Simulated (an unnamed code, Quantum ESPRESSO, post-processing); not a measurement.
# Thickness dependence of honeycomb BP, part 3 of 7

Aim: screening, gap and ionisation potential of honeycomb BP against the number of layers.

Quantum ESPRESSO 7.5; plane-wave DFT, PBE, GBRV ultrasoft pseudopotentials; geometry by the unnamed code with PAW datasets.

So far. Step 3 (Self-consistent run, 1 layer: no field): The run needed 11 iterations to bring the estimated error under 1e-09 Ry. Step 6 (Electrostatic potential, 1 layer): The slope in the vacuum is 0.100 eV/Å for an applied 0.10 V/Å, as it should be.

### Step 7. Band structure, 1 layer: no field

The density is frozen and the levels are solved along a path.

n1.f0.bands.in reads:

```
&control
  prefix = 'n1.f0.bands'
  outdir = './out'
  pseudo_dir = './pseudo'
  calculation = 'bands'
  tefield = .true.
  dipfield = .true.
/
&system
  ibrav = 0
  nat = 2
  ntyp = 2
  ecutwfc = 40
  ecutrho = 200
  occupations = 'smearing'
  smearing = 'fd'
  degauss = 0.004
  edir = 3
  emaxpos = 0.97
  eopreg = 0.04
  eamp = 0.0
  nbnd = 8
/
&electrons
  conv_thr = 1e-07
  mixing_beta = 0.4
  electron_maxstep = 120
  mixing_mode = 'local-TF'
/
ATOMIC_SPECIES
  P   30.9738  p_pbe_v1.5.uspp.F.UPF
  B   10.8100  b_pbe_v1.4.uspp.F.UPF
CELL_PARAMETERS angstrom
  3.21398541805985 0.00000000000000 0.00000000000000
  -1.60699270902992 2.78339301943258 0.00000000000000
  0.00000000000000 0.00000000000000 17.00000000000000
ATOMIC_POSITIONS crystal
  P   0.666666666667 0.333333333333 0.500000006271
  B   0.333333333333 0.666666666667 0.499999993729
K_POINTS crystal_b
4
  0.0000000000 0.0000000000 0.0000000000 12
  0.5000000000 0.0000000000 0.0000000000 12
  0.3333333333 0.3333333333 0.0000000000 12
  0.0000000000 0.0000000000 0.0000000000 1
```

On the command line:

```bash
> cp -r out/n1.f0.save out/n1.f0.bands.save
> cp out/n1.f0.xml out/n1.f0.bands.xml
> OMP_NUM_THREADS=1 mpirun -n 2 pw.x -nk 2 -in n1.f0.bands.in > n1.f0.bands.out
```

Output:

```text
[banner, memory and clock lines left out]
Program PWSCF v.7.5 starts

          URL

     Presently no symmetry can be used with electric field

     Atomic positions and unit cell read from directory:
     ./out/n1.f0.bands.save/

     G-vector sticks info

     bravais-lattice index     =            0
     lattice parameter (alat)  =       6.0736  a.u.
     unit-cell volume          =    1026.2755 (a.u.)^3
     number of atoms/cell      =            2
     number of atomic types    =            2
     number of electrons       =         8.00
     number of Kohn-Sham states=            8
     kinetic-energy cutoff     =      40.0000  Ry
     charge density cutoff     =     200.0000  Ry
     Exchange-correlation=  SLA  PW   PBX  PBC
                           (   1   4   3   4   0   0   0)

     celldm(1)=   6.073552  celldm(2)=   0.000000  celldm(3)=   0.000000
     celldm(4)=   0.000000  celldm(5)=   0.000000  celldm(6)=   0.000000

     crystal axes: (cart. coord. in units of alat)
               a(1) = (   1.000000   0.000000   0.000000 )
               a(2) = (  -0.500000   0.866025   0.000000 )
               a(3) = (   0.000000   0.000000   5.289383 )

     reciprocal axes: (cart. coord. in units 2 pi/alat)
               b(1) = (  1.000000  0.577350 -0.000000 )
               b(2) = (  0.000000  1.154701  0.000000 )
               b(3) = (  0.000000 -0.000000  0.189058 )

     PseudoPot. # 1 for P  read from file:
     ./pseudo/p_pbe_v1.5.uspp.F.UPF
     Pseudo is Ultrasoft + core correction, Zval =  5.0
     Generated by new atomic code, or converted to UPF format
     Using radial grid of  903 points,  6 beta functions with:
                l(1) =   0
                l(2) =   0
                l(3) =   1
                l(4) =   1
                l(5) =   2
                l(6) =   2
     Q(r) pseudized with  8 coefficients,  rinner =    1.300   1.300   1.300
                                                       1.300   1.300

     PseudoPot. # 2 for B  read from file:
     ./pseudo/b_pbe_v1.4.uspp.F.UPF
     Pseudo is Ultrasoft + core correction, Zval =  3.0
     Generated by new atomic code, or converted to UPF format
     Using radial grid of  781 points,  4 beta functions with:
                l(1) =   0
                l(2) =   0
                l(3) =   1
                l(4) =   1
     Q(r) pseudized with  8 coefficients,  rinner =    1.100   1.100   1.100

     atomic species   valence    mass     pseudopotential
     P                 5.00    30.97380     P ( 1.00)
     B                 3.00    10.81000     B ( 1.00)

     No symmetry found

   Cartesian axes

     site n.     atom                  positions (alat units)
         1        P      tau(   1) = (   0.5000000   0.2886751   2.6446916  )
         2        B      tau(   2) = (  -0.0000000   0.5773503   2.6446915  )

     number of k points=    37  Fermi-Dirac smearing, width (Ry)=  0.0040
                       cart. coord. in units 2pi/alat
        k(    1) = (   0.0000000   0.0000000   0.0000000), wk =   0.0540541
        k(    2) = (   0.0416667   0.0240563   0.0000000), wk =   0.0540541
        k(    3) = (   0.0833333   0.0481125   0.0000000), wk =   0.0540541
        k(    4) = (   0.1250000   0.0721688   0.0000000), wk =   0.0540541
        k(    5) = (   0.1666667   0.0962250   0.0000000), wk =   0.0540541
        k(    6) = (   0.2083333   0.1202813   0.0000000), wk =   0.0540541
        k(    7) = (   0.2500000   0.1443376   0.0000000), wk =   0.0540541
        k(    8) = (   0.2916667   0.1683938   0.0000000), wk =   0.0540541
        k(    9) = (   0.3333333   0.1924501   0.0000000), wk =   0.0540541
        k(   10) = (   0.3750000   0.2165064   0.0000000), wk =   0.0540541
        k(   11) = (   0.4166667   0.2405626   0.0000000), wk =   0.0540541
        k(   12) = (   0.4583333   0.2646189   0.0000000), wk =   0.0540541
        k(   13) = (   0.5000000   0.2886751   0.0000000), wk =   0.0540541
        k(   14) = (   0.4861111   0.3127314   0.0000000), wk =   0.0540541
        k(   15) = (   0.4722222   0.3367877   0.0000000), wk =   0.0540541
        k(   16) = (   0.4583333   0.3608439   0.0000000), wk =   0.0540541
        k(   17) = (   0.4444444   0.3849002   0.0000000), wk =   0.0540541
        k(   18) = (   0.4305556   0.4089564   0.0000000), wk =   0.0540541
        k(   19) = (   0.4166667   0.4330127   0.0000000), wk =   0.0540541
        k(   20) = (   0.4027778   0.4570690   0.0000000), wk =   0.0540541
        k(   21) = (   0.3888889   0.4811252   0.0000000), wk =   0.0540541
        k(   22) = (   0.3750000   0.5051815   0.0000000), wk =   0.0540541
        k(   23) = (   0.3611111   0.5292377   0.0000000), wk =   0.0540541
        k(   24) = (   0.3472222   0.5532940   0.0000000), wk =   0.0540541
        k(   25) = (   0.3333333   0.5773503   0.0000000), wk =   0.0540541
        k(   26) = (   0.3055556   0.5292377   0.0000000), wk =   0.0540541
        k(   27) = (   0.2777778   0.4811252   0.0000000), wk =   0.0540541
        k(   28) = (   0.2500000   0.4330127   0.0000000), wk =   0.0540541
        k(   29) = (   0.2222222   0.3849002   0.0000000), wk =   0.0540541
        k(   30) = (   0.1944444   0.3367877   0.0000000), wk =   0.0540541
        k(   31) = (   0.1666667   0.2886751   0.0000000), wk =   0.0540541
        k(   32) = (   0.1388889   0.2405626   0.0000000), wk =   0.0540541
        k(   33) = (   0.1111111   0.1924501   0.0000000), wk =   0.0540541
        k(   34) = (   0.0833333   0.1443376   0.0000000), wk =   0.0540541
        k(   35) = (   0.0555556   0.0962250   0.0000000), wk =   0.0540541
        k(   36) = (   0.0277778   0.0481125   0.0000000), wk =   0.0540541
        k(   37) = (   0.0000000   0.0000000   0.0000000), wk =   0.0540541

     Dense  grid:    49123 G-vectors     FFT dimensions: (  27,  27, 150)

     Smooth grid:    35133 G-vectors     FFT dimensions: (  25,  25, 135)

     The potential is recalculated from file :
     ./out/n1.f0.bands.save/charge-density

     negative rho (up, down):  1.382E-04 0.000E+00

     Adding external electric field

     Computed dipole along edir(3) :
        Dipole               -0.0000 Ry au,         -0.0000 Debye
        Dipole field         -0.0000 Ry au,

        Potential amp.        0.0000 Ry
        Total length         30.8403 bohr

     Starting wfcs are    8 randomized atomic wfcs

     Band Structure Calculation
     Davidson diagonalization with overlap

     ethr =  1.25E-09,  avg # of iterations = 67.3

     End of band structure calculation

          k = 0.0000 0.0000 0.0000 (  4361 PWs)   bands (ev):

   -16.6383  -7.0929  -4.6330  -4.6330   0.7973   1.6857   1.6857   1.9483

          k = 0.0417 0.0241 0.0000 (  4343 PWs)   bands (ev):

   -16.6119  -7.0643  -4.7745  -4.6867   0.8275   1.6307   1.7957   1.9812

          k = 0.0833 0.0481 0.0000 (  4359 PWs)   bands (ev):

   -16.5330  -6.9785  -5.1674  -4.8362   0.9146   1.4976   2.0799   2.1133

          k = 0.1250 0.0722 0.0000 (  4361 PWs)   bands (ev):

   -16.4020  -6.8361  -5.7413  -5.0533   1.0291   1.3499   2.2440   2.4847

          k = 0.1667 0.0962 0.0000 (  4353 PWs)   bands (ev):

   -16.2200  -6.6380  -6.4260  -5.3063   0.9859   1.3959   2.4721   2.7209

          k = 0.2083 0.1203 0.0000 (  4361 PWs)   bands (ev):

   -15.9885  -7.1686  -6.3858  -5.5688   0.7872   1.6528   2.7391   3.0134

          k = 0.2500 0.1443 0.0000 (  4383 PWs)   bands (ev):

   -15.7101  -7.9317  -6.0818  -5.8213   0.5735   1.9954   2.1575   3.1450

          k = 0.2917 0.1684 0.0000 (  4383 PWs)   bands (ev):

   -15.3891  -8.6884  -6.0503  -5.7301   0.3747   1.3541   2.4043   3.5656

          k = 0.3333 0.1925 0.0000 (  4390 PWs)   bands (ev):

   -15.0327  -9.4162  -6.2467  -5.3379   0.2023   0.5729   2.8738   4.0523

          k = 0.3750 0.2165 0.0000 (  4396 PWs)   bands (ev):

   -14.6550 -10.0912  -6.4045  -4.9188  -0.1586   0.0632   3.3976   4.6000

          k = 0.4167 0.2406 0.0000 (  4392 PWs)   bands (ev):

   -14.2849 -10.6778  -6.5196  -4.5020  -0.8033  -0.0386   3.9637   5.2028

          k = 0.4583 0.2646 0.0000 (  4408 PWs)   bands (ev):

   -13.9839 -11.1101  -6.5896  -4.1550  -1.2891  -0.1006   4.5323   5.8460

          k = 0.5000 0.2887 0.0000 (  4428 PWs)   bands (ev):

   -13.8598 -11.2783  -6.6130  -4.0080  -1.4826  -0.1214   4.8737   5.8119

          k = 0.4861 0.3127 0.0000 (  4416 PWs)   bands (ev):

   -13.8526 -11.2721  -6.6645  -3.9985  -1.4834  -0.0523   4.8804   5.8214

          k = 0.4722 0.3368 0.0000 (  4416 PWs)   bands (ev):

   -13.8311 -11.2538  -6.8121  -3.9700  -1.4864   0.1480   4.9001   5.8500

          k = 0.4583 0.3608 0.0000 (  4392 PWs)   bands (ev):

   -13.7958 -11.2239  -7.0377  -3.9226  -1.4931   0.4615   4.9319   5.7735

          k = 0.4444 0.3849 0.0000 (  4386 PWs)   bands (ev):

   -13.7472 -11.1833  -7.3190  -3.8566  -1.5059   0.8658   4.9745   5.3757

          k = 0.4306 0.4090 0.0000 (  4386 PWs)   bands (ev):

   -13.6866 -11.1334  -7.6339  -3.7724  -1.5282   1.3387   4.9690   5.0255

          k = 0.4167 0.4330 0.0000 (  4410 PWs)   bands (ev):

   -13.6156 -11.0766  -7.9628  -3.6708  -1.5641   1.8597   4.5844   5.0819

          k = 0.4028 0.4571 0.0000 (  4414 PWs)   bands (ev):

   -13.5367 -11.0164  -8.2877  -3.5528  -1.6178   2.4093   4.2403   5.1404

          k = 0.3889 0.4811 0.0000 (  4418 PWs)   bands (ev):

   -13.4534 -10.9580  -8.5913  -3.4207  -1.6927   2.9648   3.9489   5.1983

          k = 0.3750 0.5052 0.0000 (  4422 PWs)   bands (ev):

   -13.3712 -10.9086  -8.8547  -3.2787  -1.7893   3.4931   3.7186   5.2577

          k = 0.3611 0.5292 0.0000 (  4422 PWs)   bands (ev):

   -13.2977 -10.8763  -9.0580  -3.1359  -1.9009   3.5544   3.9384   5.3307

          k = 0.3472 0.5533 0.0000 (  4416 PWs)   bands (ev):

   -13.2437 -10.8646  -9.1836  -3.0142  -2.0062   3.4577   4.2224   5.4256

          k = 0.3333 0.5774 0.0000 (  4398 PWs)   bands (ev):

   -13.2226 -10.8652  -9.2245  -2.9599  -2.0559   3.4264   4.3089   5.4814

          k = 0.3056 0.5292 0.0000 (  4414 PWs)   bands (ev):

   -13.3274 -10.8116  -9.0901  -3.1934  -1.8293   3.5392   4.0935   5.2396

          k = 0.2778 0.4811 0.0000 (  4412 PWs)   bands (ev):

   -13.6367 -10.5729  -8.7682  -3.6824  -1.3287   3.6585   3.8361   4.7411

          k = 0.2500 0.4330 0.0000 (  4404 PWs)   bands (ev):

   -14.0685 -10.1522  -8.3396  -4.2330  -0.7074   3.1626   4.1546   4.2277

          k = 0.2222 0.3849 0.0000 (  4408 PWs)   bands (ev):

   -14.5371  -9.6023  -7.8452  -4.7793  -0.0037   2.6762   3.5407   4.3346

          k = 0.1944 0.3368 0.0000 (  4386 PWs)   bands (ev):

   -14.9930  -8.9617  -7.3101  -5.2915   0.7672   2.2366   2.9535   3.8762

          k = 0.1667 0.2887 0.0000 (  4362 PWs)   bands (ev):

   -15.4107  -8.2555  -6.7570  -5.7531   1.5925   1.8650   2.4290   3.4725

          k = 0.1389 0.2406 0.0000 (  4364 PWs)   bands (ev):

   -15.7764  -7.5050  -6.2108  -6.1540   1.5707   1.9906   2.4551   3.0391

          k = 0.1111 0.1925 0.0000 (  4348 PWs)   bands (ev):

   -16.0823  -6.7353  -6.4880  -5.7008   1.3403   1.6715   2.6463   2.7712

          k = 0.0833 0.1443 0.0000 (  4372 PWs)   bands (ev):

   -16.3238  -6.7510  -5.9834  -5.2596   1.1331   1.5216   2.3424   2.4545

          k = 0.0556 0.0962 0.0000 (  4357 PWs)   bands (ev):

   -16.4980  -6.9404  -5.3111  -4.9195   0.9543   1.5289   2.1238   2.1295

          k = 0.0278 0.0481 0.0000 (  4337 PWs)   bands (ev):

   -16.6031  -7.0547  -4.8190  -4.7057   0.8375   1.6218   1.8226   1.9922

          k = 0.0000 0.0000 0.0000 (  4361 PWs)   bands (ev):

   -16.6383  -7.0929  -4.6330  -4.6330   0.7973   1.6857   1.6857   1.9483

     XML data file, pseudopotentials, collected wavefunctions

```

This step gave:

| Item | Value |
| --- | --- |
| dipole along the normal | 0 e·Å |
| valence top, on the run's zero | -2.960 eV |
| conduction bottom, on the run's zero | -2.056 eV |

Band numbers count within the set of bands kept for display. The electronic bands at the labelled points (eV, zero at the highest filled level of the SCF mesh; v1 is the highest filled band, c1 the lowest empty one):

| point | v3 | v2 | v1 | c1 | c2 | c3 | c4 |
| --- | --- | --- | --- | --- | --- | --- | --- |
| Γ | -4.13 | -1.67 | -1.67 | 3.76 | 4.65 | 4.65 | 4.91 |
| M | -8.32 | -3.65 | -1.05 | 1.48 | 2.84 | 7.83 | 8.77 |
| K | -7.91 | -6.26 | 0.00 | 0.90 | 6.39 | 7.27 | 8.44 |
| Γ | -4.13 | -1.67 | -1.67 | 3.76 | 4.65 | 4.65 | 4.91 |

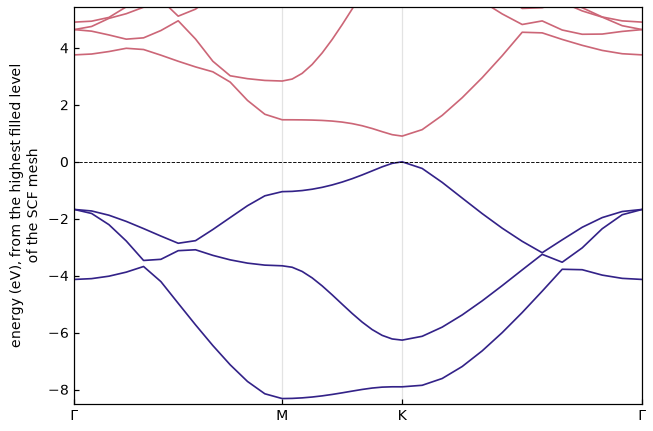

Electronic bands along the path; lines of filled and empty bands in two colours.

Along this path the valence top lies at K and the conduction bottom at K.

### Step 8. Polarisability from the dipole between 0 and 0.1 V/A, 1 layer

This step gave:

* change of slope in the vacuum: 0.10000 eV/Å
* polarisability a cell: 1.895 Å³
* sheet polarisability 4πα/A: 2.662 Å

The change of the potential energy, second field less first by z:

| z (Å) | change of the potential energy, second field less first (eV) |
| --- | --- |
| 0 | -0.358 |
| 1 | -0.616 |
| 2 | -0.516 |
| 3 | -0.416 |
| 4 | -0.316 |
| 5 | -0.217 |
| 6 | -0.118 |
| 7 | -0.0350 |
| 8 | -0.00371 |
| 9 | 0.00371 |
| 10 | 0.0356 |
| 11 | 0.120 |
| 12 | 0.218 |
| 13 | 0.318 |
| 14 | 0.417 |
| 15 | 0.517 |
| 16 | 0.617 |

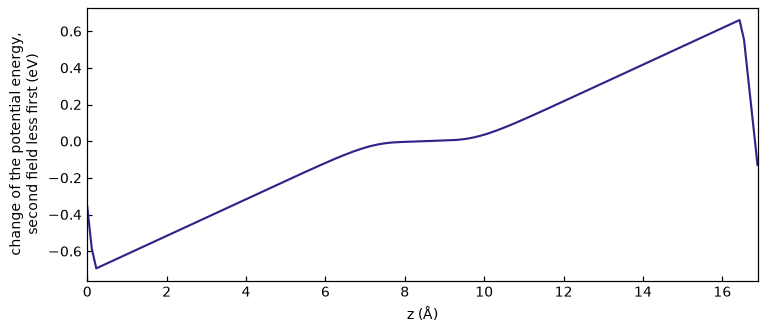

Change of the potential energy, second field less first against z.

[end of part 3 of 7]

[Logs are printed without paths, hosts, clocks, repeated set-up lines and the standing remarks that a program may print on its own settings, such as how far it seeks lower states.]

[Hosts, paths, dates, database ids (printed as entryN), source tags and the programs' standing remarks are cut or masked in the printed files.]

[Maps of the electrostatic potential energy from the unnamed code leave out the sawtooth potential of an applied field or a dipole correction, so their vacuum need not be flat; planar profiles and work functions include it.]
